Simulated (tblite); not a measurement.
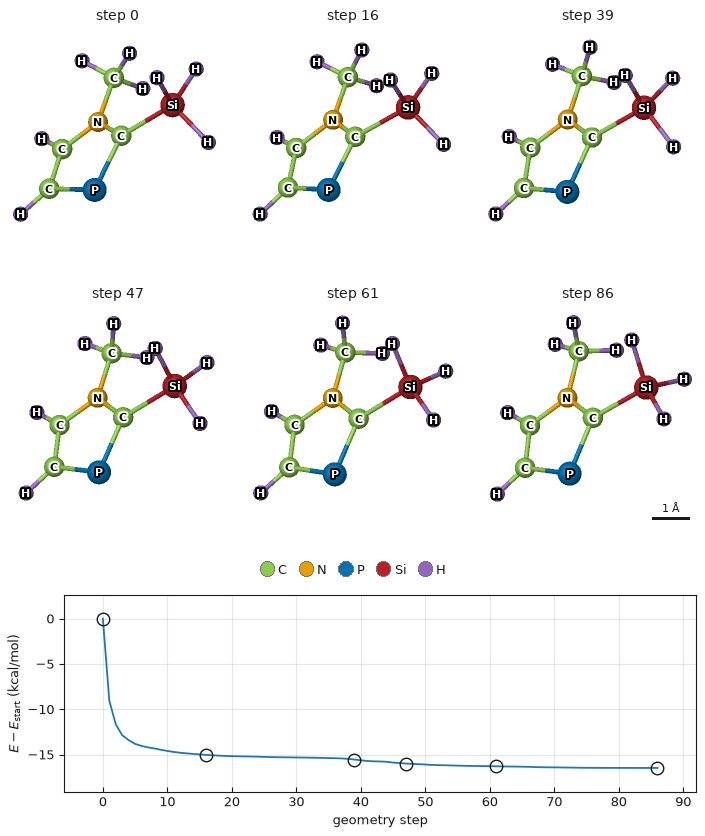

Frames of a relaxation of C4H8NPSi, marked on the history of the run. Style: ball-and-stick. Shown from a free direction.

Computed with GFN2-xTB geometry optimisation, gas phase (tblite). 

**Describe the path.**

After 86 geometry steps the energy has fallen by 16.5 kcal/mol. An H atom moves most after the best rigid fit: 1.04 Å. Largest moves by element: H 1.04 Å, P 0.31 Å, C 0.24 Å, Si 0.19 Å, N 0.06 Å. Among the contacts that change: C–P 1.934 → 1.754 Å, C–H 1.124 → 1.077 Å, C–N 1.478 → 1.438 Å, C–Si 1.834 → 1.874 Å. Bond angles that change, for instance: C–C–P 103.0° → 111.4°, C–C–H 119.7° → 126.9°, N–C–C 120.1° → 113.6°. Among other motions, torsion angles change about C–Si by about 45°, C–N by about 35°. From step 0 to 16: an H atom moves most (0.18 Å), energy −15.0 kcal/mol. From step 16 to 39: an H atom moves most (0.21 Å), energy −0.51 kcal/mol. From step 39 to 47: an H atom moves most (0.26 Å), energy −0.45 kcal/mol. From step 47 to 61: an H atom moves most (0.27 Å), energy −0.30 kcal/mol. From step 61 to 86: an H atom moves most (0.24 Å), energy −0.18 kcal/mol.
